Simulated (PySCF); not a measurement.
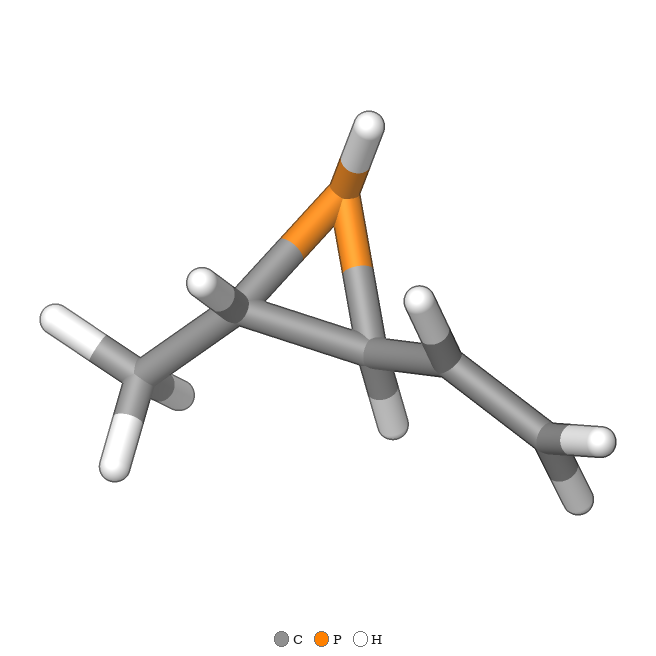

Computed geometry: GFN2-xTB optimisation. No frequency run is at hand to confirm it as a minimum. Level of theory: PBE0/pcSseg-1, gas phase (PySCF 2.14.0).

What does the calculation give?

The species is C5H9P (`C=C[C@@H]1P[C@H]1C`).
- dipole moment: 1.19 D
- HOMO energy (Kohn–Sham orbital): −6.69 eV
- LUMO energy (Kohn–Sham orbital): −0.15 eV
- HOMO–LUMO gap: 6.53 eV

The geometry is semi-empirical. Around P such bond lengths and angles can be off by a tenth of an ångström or more and by several degrees, and values that hang on the shape move with them.

The PBE0/pcSseg-1 NMR shielding run behind this (15 atoms in its input) took 49 s of wall time on one thread (processor not recorded).
